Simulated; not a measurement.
**Cu: molecular dynamics (part 1 of 4)**

- system: Cu (slab, 12 atoms in the cell)
- method: DFT PBE-D3(BJ), scalar-relativistic, plane waves, PAW, PAW set soft_1, no spin polarisation

The input holds or restrains some coordinates. It belongs to a series of runs on one base structure; here: dynamics from the last frame of the run before. Figures and captions count atoms from 1; the log counts them from 0 in places.

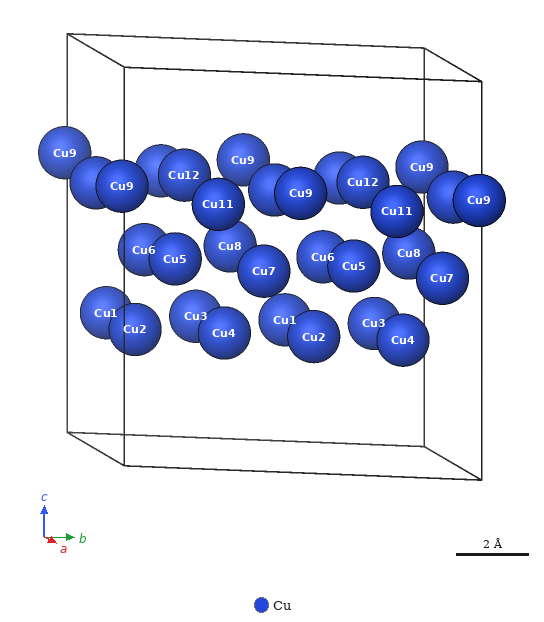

**Figure 1.** The starting structure (spheres-only view of the 1 × 2 repeat of the cell, with the vacuum cut short, seen slightly off an axis; atoms are numbered from 1 in the order of the input). An atom can appear more than once, as a periodic image.

## Input
```yaml
accuracy: low
crystal:
  lattice:
    - [5.105311, 0.0, 0.0]
    - [2.552655, 4.421329, 0.0]
    - [0.0, 0.0, 17.168469]
  atoms:
    - { symbol: Cu, position: [0.16666667, 0.16666668, 0.0582463] }
    - { symbol: Cu, position: [0.66666665, 0.16666672, 0.0582463] }
    - { symbol: Cu, position: [0.16666668, 0.6666667, 0.0582463] }
    - { symbol: Cu, position: [0.66666666, 0.66666673, 0.0582463] }
    - { symbol: Cu, position: [-0.19110179, 0.34583394, 0.18553676] }
    - { symbol: Cu, position: [0.33695389, 0.32449214, 0.17433707] }
    - { symbol: Cu, position: [-0.1795595, 0.83824619, 0.17163146] }
    - { symbol: Cu, position: [0.30933025, 0.81389708, 0.18487198] }
    - { symbol: Cu, position: [0.00146255, -0.01371398, 0.31280574] }
    - { symbol: Cu, position: [0.47901283, 0.00871901, 0.28957313] }
    - { symbol: Cu, position: [0.00478189, 0.52437552, 0.28922201] }
    - { symbol: Cu, position: [0.53362181, 0.48581757, 0.31107102] }
basis:
  ecutwfc: 420.0
kpoints:
  mp_grid: { grid: [2, 2, 1] }
hamiltonian:
  xc: pbe
  dispersion: d3bj
  pseudopotentials: { kind: paw, paw: { folder: soft_1 } }
scf:
  occupations: { method: fermi_dirac, width: 0.1 }
  lower_state_search: "off"
md:
  timestep: 4.5
  n_steps: 280
  ensemble: nvt_nose_hoover
  temperature: 1000.0
  initial_velocities: maxwell_boltzmann
  seed: 568585
  nose_hoover: { tau: 200.0, chain_length: 5 }
  constraints: [{ sites: [0, 1, 2, 3] }]
```

Machine: 2 threads of Arm Neoverse V2, 24 GiB of memory available, shared host.

Run as:
```bash
dft run input.yaml --threads 2 --pin off --max-ram 5120MiB --backend cpu --events-out ev --progress --plain --runs-dir out
```

## The program's output
```
Warning: md: disabling space-group detection — thermal motion breaks the input geometry's symmetry, so no spatial operation reduces the k-mesh or symmetrises the density; time reversal is kept, so that k and −k are solved as one point where they differ and the mesh holds both, and exact exchange and, on two spinor components, a DFT+U term hold to it where the run has them: on two components no moment then forms, and a state that bears one, which a typed moment (crystal.atoms[].spin; refused beside efield: under a hybrid functional) reaches, can lie lower, under hf by electronvolts; crystal.symmetry.detect: false (a key that needs symmetry detection or time reversal refuses this as the deck is read) with time_reversal: false beside it drops time reversal too
Engine: dft, aarch64-unknown-linux-gnu
Pseudopotentials: kind: paw
Pseudopotential: Cu, paw, valence charge 19, recommended cutoff 420 eV (normal), [file]
Functional definition: PBE
  parameter kappa = 0.804
  parameter beta = 0.06672455060314922
  exchange = pbe_x(kappa = kappa, mu = beta*pi^2/3)
  correlation = pbe_c(beta = beta)
Crystal: 12 atoms, lattice volume = 387.531 Å³
Basis set: ecut = 420 eV, 7671 PW (Γ), exchange–correlation on 72×72×240 points (8 copies of the dense FFT grid, shifted against one another)
Bands: 137, of which v1, the nominal top of the filled ones, is band 114 counted from 1 (113 counted from 0)
Symmetry: 1 space group operations
k-points: 4
Non-local potential: Cu, projectors of the file, l = 0: 3, l = 1: 2, l = 2: 3, l = 3: 1
PAW form: soft (Blöchl's): semilocal exchange-correlation on the pseudo side does not see the compensation charge
PAW one-centre angular grid: Cu, 590 points (default); XC on 64 Gauss nodes
Initial density: superposition of atomic densities (neutral atoms: chi_scale 0, normalization atom)
Initial wavefunctions: pseudopotential atomic-orbital guess
Functional: x = pbe(κ = 0.804, μ = 0.2195149727645171), c = pbe(β = 0.06672455060314922)
SCF iter   1: F=—  HF=-79511.185529 eV  |F-HF|=—  |Δ(HF+E_count)|=         —  Δρ=1.56e-1  dr2=5.74e1  ethr=3.10e-3  ⟨swp⟩=7.8  Hψ=2247  notcnv=0  defer=16
preconditioner: auto → LDOS  [metal: Δε(μ)=0.098 eV  Ē_g=7.273 eV  σ=0.100 eV  W_gap=0.23  n_scr=96 (ndim 8)  ℏωp=21.7 eV  f_vac=0.577  D(μ)=12.77/eV (n_scr^D=78)  β→1.0]
SCF iter   2: F=—  HF=-79553.426119 eV  |F-HF|=—  |Δ(HF+E_count)|=    4.22e1  Δρ=2.77e-1  dr2=1.60e2  ethr=3.10e-3  ⟨swp⟩=4.0  Hψ=1766  notcnv=0  defer=42  recentre
SCF iter   3: F=—  HF=-79502.245597 eV  |F-HF|=—  |Δ(HF+E_count)|=    5.12e1  Δρ=5.74e-2  dr2=8.33e0  ethr=3.10e-3  ⟨swp⟩=4.0  Hψ=1472  notcnv=0  defer=46
SCF iter   4: F=—  HF=-79501.170234 eV  |F-HF|=—  |Δ(HF+E_count)|=    1.08e0  Δρ=1.63e-2  dr2=8.73e-1  ethr=3.10e-3  ⟨swp⟩=2.0  Hψ=922  notcnv=0  defer=46
SCF iter   5: F=—  HF=-79501.046805 eV  |F-HF|=—  |Δ(HF+E_count)|=   1.23e-1  Δρ=5.85e-3  dr2=1.75e-1  ethr=3.83e-4  ⟨swp⟩=2.0  Hψ=924  notcnv=0  defer=46
SCF iter   6: F=—  HF=-79501.080735 eV  |F-HF|=—  |Δ(HF+E_count)|=   3.39e-2  Δρ=3.28e-3  dr2=7.39e-2  ethr=7.69e-5  ⟨swp⟩=2.2  Hψ=802  notcnv=0  defer=46
SCF iter   7: F=—  HF=-79501.081607 eV  |F-HF|=—  |Δ(HF+E_count)|=   8.72e-4  Δρ=2.28e-3  dr2=2.49e-2  ethr=3.24e-5  ⟨swp⟩=2.0  Hψ=624  notcnv=0  defer=46
SCF iter   8: F=—  HF=-79501.080362 eV  |F-HF|=—  |Δ(HF+E_count)|=   1.25e-3  Δρ=1.71e-3  dr2=1.30e-2  ethr=1.09e-5  ⟨swp⟩=1.5  Hψ=509  notcnv=0  defer=46
SCF iter   9: F=—  HF=-79501.080728 eV  |F-HF|=—  |Δ(HF+E_count)|=   3.66e-4  Δρ=1.40e-3  dr2=7.79e-3  ethr=5.70e-6  ⟨swp⟩=1.0  Hψ=502  notcnv=0  defer=46
SCF iter  10: F=—  HF=-79501.080283 eV  |F-HF|=—  |Δ(HF+E_count)|=   4.45e-4  Δρ=7.53e-4  dr2=2.17e-3  ethr=3.42e-6  ⟨swp⟩=2.0  Hψ=707  notcnv=0  defer=46
SCF iter  11: F=—  HF=-79501.080209 eV  |F-HF|=—  |Δ(HF+E_count)|=   7.42e-5  Δρ=3.34e-4  dr2=4.59e-4  ethr=9.51e-7  ⟨swp⟩=2.0  Hψ=677  notcnv=0  defer=46
SCF iter  12: F=—  HF=-79501.080220 eV  |F-HF|=—  |Δ(HF+E_count)|=   1.08e-5  Δρ=1.94e-4  dr2=1.20e-4  ethr=2.01e-7  ⟨swp⟩=2.0  Hψ=726  notcnv=0  defer=46
SCF iter  13: F=—  HF=-79501.080219 eV  |F-HF|=—  |Δ(HF+E_count)|=   7.02e-7  Δρ=1.10e-4  dr2=4.37e-5  ethr=5.25e-8  ⟨swp⟩=2.0  Hψ=741  notcnv=0  defer=46
SCF iter  14: F=—  HF=-79501.080225 eV  |F-HF|=—  |Δ(HF+E_count)|=   5.54e-6  Δρ=2.65e-5  dr2=2.93e-6  ethr=1.92e-8  ⟨swp⟩=2.0  Hψ=750  notcnv=0  defer=46
SCF iter  15: F=—  HF=-79501.080094 eV  |F-HF|=—  |Δ(HF+E_count)|=   1.31e-4  Δρ=3.33e-5  dr2=3.26e-6  ethr=1.29e-9  ⟨swp⟩=2.2  Hψ=819  notcnv=0  defer=46
SCF iter  16: F=—  HF=-79501.080095 eV  |F-HF|=—  |Δ(HF+E_count)|=   5.32e-7  Δρ=7.56e-6  dr2=1.69e-7  ethr=1.29e-9  ⟨swp⟩=2.0  Hψ=748  notcnv=0  defer=46
SCF iter  17: F=—  HF=-79501.080095 eV  |F-HF|=—  |Δ(HF+E_count)|=   3.12e-7  Δρ=4.83e-6  dr2=6.69e-8  ethr=7.41e-11  ⟨swp⟩=3.8  Hψ=1137  notcnv=0  defer=46
SCF iter  18: F=-79501.080095 eV  HF=-79501.080095 eV  |F-HF|=4.35e-9  |Δ(HF+E_count)|=   2.03e-8  Δρ=1.52e-6  dr2=1.10e-8  ethr=5.26e-12  ⟨swp⟩=3.0  Hψ=2036  notcnv=0
SCF 1 converged in 18 iterations: F = -79501.080095 eV  dr2 = 1.10e-8
  greatest PAW one-centre occupation: 1.000 electrons in one spin orbital (limit 2), on the Cu atom at site 11 (counted from 0), in its partial waves of l = 0
md step     0: t =     0.00 fs  T =  1000.0 K  F+E_penalty+E_count = -79501.08009502 eV  E_kin = 1.034080 eV  conserved = -79500.04601502 eV  (18 SCF iters)
Initial density: handed on by an earlier stage of this run
Initial wavefunctions: those handed on with the density
iter 1 solved again at ethr=9.70e-6 eV; its pass at ethr=3.10e-3 eV (dr2=2.21e-2 eV) is discarded
SCF iter   1: F=—  HF=-79501.126196 eV  |F-HF|=—  |Δ(HF+E_count)|=         —  Δρ=3.06e-3  dr2=1.82e-2  ethr=9.70e-6  ⟨swp⟩=4.5  Hψ=2726  notcnv=0
preconditioner: auto → LDOS  [metal: Δε(μ)=0.037 eV  Ē_g=8.042 eV  σ=0.100 eV  W_gap=0.09  n_scr=96 (ndim 8)  ℏωp=21.7 eV  f_vac=0.577  D(μ)=14.08/eV (n_scr^D=98)  β→1.0]
SCF iter   2: F=—  HF=-79501.121346 eV  |F-HF|=—  |Δ(HF+E_count)|=   4.85e-3  Δρ=1.75e-3  dr2=8.23e-3  ethr=7.99e-6  ⟨swp⟩=2.0  Hψ=1035  notcnv=0
SCF iter   3: F=—  HF=-79501.120618 eV  |F-HF|=—  |Δ(HF+E_count)|=   7.28e-4  Δρ=1.75e-3  dr2=7.06e-3  ethr=3.61e-6  ⟨swp⟩=2.0  Hψ=1040  notcnv=0
SCF iter   4: F=—  HF=-79501.119538 eV  |F-HF|=—  |Δ(HF+E_count)|=   1.08e-3  Δρ=4.94e-4  dr2=7.35e-4  ethr=3.10e-6  ⟨swp⟩=2.0  Hψ=721  notcnv=0
SCF iter   5: F=—  HF=-79501.119476 eV  |F-HF|=—  |Δ(HF+E_count)|=   6.18e-5  Δρ=3.28e-4  dr2=3.61e-4  ethr=3.22e-7  ⟨swp⟩=2.0  Hψ=851  notcnv=0
SCF iter   6: F=—  HF=-79501.119457 eV  |F-HF|=—  |Δ(HF+E_count)|=   1.91e-5  Δρ=9.78e-5  dr2=8.22e-5  ethr=1.58e-7  ⟨swp⟩=2.5  Hψ=700  notcnv=0
SCF iter   7: F=—  HF=-79501.119486 eV  |F-HF|=—  |Δ(HF+E_count)|=   2.87e-5  Δρ=5.60e-5  dr2=1.63e-5  ethr=3.61e-8  ⟨swp⟩=2.0  Hψ=766  notcnv=0
SCF iter   8: F=—  HF=-79501.119323 eV  |F-HF|=—  |Δ(HF+E_count)|=   1.62e-4  Δρ=2.36e-5  dr2=3.21e-6  ethr=7.13e-9  ⟨swp⟩=2.2  Hψ=702  notcnv=0
SCF iter   9: F=—  HF=-79501.119324 eV  |F-HF|=—  |Δ(HF+E_count)|=   5.73e-7  Δρ=1.84e-5  dr2=1.60e-6  ethr=1.41e-9  ⟨swp⟩=2.0  Hψ=800  notcnv=0
SCF iter  10: F=—  HF=-79501.119324 eV  |F-HF|=—  |Δ(HF+E_count)|=   2.64e-7  Δρ=5.24e-6  dr2=1.37e-7  ethr=7.02e-10  ⟨swp⟩=2.8  Hψ=787  notcnv=0
SCF iter  11: F=—  HF=-79501.119324 eV  |F-HF|=—  |Δ(HF+E_count)|=   1.40e-7  Δρ=3.50e-6  dr2=7.58e-8  ethr=6.00e-11  ⟨swp⟩=2.0  Hψ=808  notcnv=0
SCF iter  12: F=—  HF=-79501.119324 eV  |F-HF|=—  |Δ(HF+E_count)|=   4.38e-8  Δρ=1.48e-6  dr2=2.30e-8  ethr=3.33e-11  ⟨swp⟩=1.8  Hψ=576  notcnv=0
SCF iter  13: F=-79501.119324 eV  HF=-79501.119324 eV  |F-HF|=4.22e-9  |Δ(HF+E_count)|=   1.99e-8  Δρ=1.15e-6  dr2=5.98e-9  ethr=5.26e-12  ⟨swp⟩=4.0  Hψ=1728  notcnv=0
[...]
  greatest PAW one-centre occupation: 1.000 electrons in one spin orbital (limit 2), on the Cu atom at site 8 (counted from 0), in its partial waves of l = 0
md step     1: t =     4.50 fs  T =  1037.9 K  F+E_penalty+E_count = -79501.11932423 eV  E_kin = 1.073225 eV  conserved = -79500.04609395 eV  (13 SCF iters)
[... from here on the SCF iterations and repeated set-up lines of each step are left out, up to the last step ...]
md step     2: t =     9.00 fs  T =  1048.5 K  F+E_penalty+E_count = -79501.13029007 eV  E_kin = 1.084185 eV  conserved = -79500.04605687 eV  (13 SCF iters)
md step     3: t =    13.50 fs  T =  1032.3 K  F+E_penalty+E_count = -79501.11349680 eV  E_kin = 1.067442 eV  conserved = -79500.04591467 eV  (13 SCF iters)
md step     4: t =    18.00 fs  T =   991.7 K  F+E_penalty+E_count = -79501.07139032 eV  E_kin = 1.025465 eV  conserved = -79500.04566543 eV  (13 SCF iters)
md step     5: t =    22.50 fs  T =   931.0 K  F+E_penalty+E_count = -79501.00834005 eV  E_kin = 0.962677 eV  conserved = -79500.04529871 eV  (8 SCF iters)
md step     6: t =    27.00 fs  T =   856.3 K  F+E_penalty+E_count = -79500.93067580 eV  E_kin = 0.885467 eV  conserved = -79500.04481290 eV  (7 SCF iters)
md step     7: t =    31.50 fs  T =   775.6 K  F+E_penalty+E_count = -79500.84655611 eV  E_kin = 0.802018 eV  conserved = -79500.04423632 eV  (6 SCF iters)
md step     8: t =    36.00 fs  T =   697.9 K  F+E_penalty+E_count = -79500.76538785 eV  E_kin = 0.721700 eV  conserved = -79500.04364285 eV  (6 SCF iters)
md step     9: t =    40.50 fs  T =   632.3 K  F+E_penalty+E_count = -79500.69662522 eV  E_kin = 0.653879 eV  conserved = -79500.04314373 eV  (6 SCF iters)
md step    10: t =    45.00 fs  T =   586.3 K  F+E_penalty+E_count = -79500.64805273 eV  E_kin = 0.606234 eV  conserved = -79500.04285726 eV  (13 SCF iters)
md step    11: t =    49.50 fs  T =   563.8 K  F+E_penalty+E_count = -79500.62399995 eV  E_kin = 0.583028 eV  conserved = -79500.04286772 eV  (7 SCF iters)
md step    12: t =    54.00 fs  T =   564.7 K  F+E_penalty+E_count = -79500.62413447 eV  E_kin = 0.583949 eV  conserved = -79500.04318468 eV  (5 SCF iters)
md step    13: t =    58.50 fs  T =   584.1 K  F+E_penalty+E_count = -79500.64336888 eV  E_kin = 0.604027 eV  conserved = -79500.04373451 eV  (6 SCF iters)
md step    14: t =    63.00 fs  T =   613.8 K  F+E_penalty+E_count = -79500.67300193 eV  E_kin = 0.634731 eV  conserved = -79500.04438671 eV  (6 SCF iters)
md step    15: t =    67.50 fs  T =   644.0 K  F+E_penalty+E_count = -79500.70273238 eV  E_kin = 0.665931 eV  conserved = -79500.04499514 eV  (6 SCF iters)
md step    16: t =    72.00 fs  T =   665.4 K  F+E_penalty+E_count = -79500.72293462 eV  E_kin = 0.688122 eV  conserved = -79500.04543104 eV  (6 SCF iters)
md step    17: t =    76.50 fs  T =   671.5 K  F+E_penalty+E_count = -79500.72667566 eV  E_kin = 0.694426 eV  conserved = -79500.04560015 eV  (6 SCF iters)
md step    18: t =    81.00 fs  T =   659.6 K  F+E_penalty+E_count = -79500.71120660 eV  E_kin = 0.682083 eV  conserved = -79500.04544853 eV  (5 SCF iters)
md step    19: t =    85.50 fs  T =   631.8 K  F+E_penalty+E_count = -79500.67879389 eV  E_kin = 0.653287 eV  conserved = -79500.04497579 eV  (7 SCF iters)
md step    20: t =    90.00 fs  T =   594.8 K  F+E_penalty+E_count = -79500.63665416 eV  E_kin = 0.615112 eV  conserved = -79500.04426358 eV  (13 SCF iters)
md step    21: t =    94.50 fs  T =   559.1 K  F+E_penalty+E_count = -79500.59561764 eV  E_kin = 0.578184 eV  conserved = -79500.04349130 eV  (7 SCF iters)
md step    22: t =    99.00 fs  T =   535.7 K  F+E_penalty+E_count = -79500.56736961 eV  E_kin = 0.553985 eV  conserved = -79500.04289525 eV  (5 SCF iters)
md step    23: t =   103.50 fs  T =   533.2 K  F+E_penalty+E_count = -79500.56090908 eV  E_kin = 0.551423 eV  conserved = -79500.04266520 eV  (5 SCF iters)
md step    24: t =   108.00 fs  T =   555.2 K  F+E_penalty+E_count = -79500.57970830 eV  E_kin = 0.574088 eV  conserved = -79500.04284421 eV  (6 SCF iters)
md step    25: t =   112.50 fs  T =   599.1 K  F+E_penalty+E_count = -79500.62098402 eV  E_kin = 0.619501 eV  conserved = -79500.04331702 eV  (6 SCF iters)
md step    26: t =   117.00 fs  T =   658.1 K  F+E_penalty+E_count = -79500.67726043 eV  E_kin = 0.680545 eV  conserved = -79500.04389457 eV  (5 SCF iters)
md step    27: t =   121.50 fs  T =   723.4 K  F+E_penalty+E_count = -79500.73908803 eV  E_kin = 0.748045 eV  conserved = -79500.04441504 eV  (5 SCF iters)
md step    28: t =   126.00 fs  T =   786.4 K  F+E_penalty+E_count = -79500.79750778 eV  E_kin = 0.813160 eV  conserved = -79500.04479142 eV  (6 SCF iters)
md step    29: t =   130.50 fs  T =   840.2 K  F+E_penalty+E_count = -79500.84551576 eV  E_kin = 0.868853 eV  conserved = -79500.04500445 eV  (6 SCF iters)
md step    30: t =   135.00 fs  T =   880.4 K  F+E_penalty+E_count = -79500.87853836 eV  E_kin = 0.910411 eV  conserved = -79500.04507593 eV  (13 SCF iters)
md step    31: t =   139.50 fs  T =   904.5 K  F+E_penalty+E_count = -79500.89426912 eV  E_kin = 0.935332 eV  conserved = -79500.04504390 eV  (6 SCF iters)
md step    32: t =   144.00 fs  T =   911.8 K  F+E_penalty+E_count = -79500.89220735 eV  E_kin = 0.942899 eV  conserved = -79500.04494918 eV  (5 SCF iters)
md step    33: t =   148.50 fs  T =   902.9 K  F+E_penalty+E_count = -79500.87311063 eV  E_kin = 0.933660 eV  conserved = -79500.04482844 eV  (6 SCF iters)
md step    34: t =   153.00 fs  T =   879.0 K  F+E_penalty+E_count = -79500.83848439 eV  E_kin = 0.908934 eV  conserved = -79500.04470773 eV  (7 SCF iters)
md step    35: t =   157.50 fs  T =   841.8 K  F+E_penalty+E_count = -79500.79020393 eV  E_kin = 0.870446 eV  conserved = -79500.04459501 eV  (6 SCF iters)
md step    36: t =   162.00 fs  T =   793.1 K  F+E_penalty+E_count = -79500.73035237 eV  E_kin = 0.820165 eV  conserved = -79500.04448042 eV  (6 SCF iters)
md step    37: t =   166.50 fs  T =   735.3 K  F+E_penalty+E_count = -79500.66132356 eV  E_kin = 0.760405 eV  conserved = -79500.04433741 eV  (5 SCF iters)
md step    38: t =   171.00 fs  T =   671.3 K  F+E_penalty+E_count = -79500.58616254 eV  E_kin = 0.694158 eV  conserved = -79500.04412875 eV  (6 SCF iters)
md step    39: t =   175.50 fs  T =   604.9 K  F+E_penalty+E_count = -79500.50901371 eV  E_kin = 0.625534 eV  conserved = -79500.04382609 eV  (6 SCF iters)
md step    40: t =   180.00 fs  T =   541.6 K  F+E_penalty+E_count = -79500.43544430 eV  E_kin = 0.560083 eV  conserved = -79500.04342889 eV  (13 SCF iters)
md step    41: t =   184.50 fs  T =   488.1 K  F+E_penalty+E_count = -79500.37234148 eV  E_kin = 0.504696 eV  conserved = -79500.04298373 eV  (6 SCF iters)
md step    42: t =   189.00 fs  T =   451.4 K  F+E_penalty+E_count = -79500.32708962 eV  E_kin = 0.466800 eV  conserved = -79500.04259667 eV  (6 SCF iters)
md step    43: t =   193.50 fs  T =   437.8 K  F+E_penalty+E_count = -79500.30590542 eV  E_kin = 0.452732 eV  conserved = -79500.04241241 eV  (6 SCF iters)
md step    44: t =   198.00 fs  T =   450.3 K  F+E_penalty+E_count = -79500.31165189 eV  E_kin = 0.465605 eV  conserved = -79500.04255176 eV  (6 SCF iters)
md step    45: t =   202.50 fs  T =   486.9 K  F+E_penalty+E_count = -79500.34205202 eV  E_kin = 0.503544 eV  conserved = -79500.04303267 eV  (6 SCF iters)
md step    46: t =   207.00 fs  T =   540.9 K  F+E_penalty+E_count = -79500.38943247 eV  E_kin = 0.559380 eV  conserved = -79500.04373582 eV  (7 SCF iters)
md step    47: t =   211.50 fs  T =   601.7 K  F+E_penalty+E_count = -79500.44247704 eV  E_kin = 0.622252 eV  conserved = -79500.04445348 eV  (6 SCF iters)
```

Time and hardware: the PBE-D3(BJ) dynamics run behind this (12 atoms in its input) took 26 min of wall time on 2 threads of Arm Neoverse V2. The machine was shared, and the program was a development build.
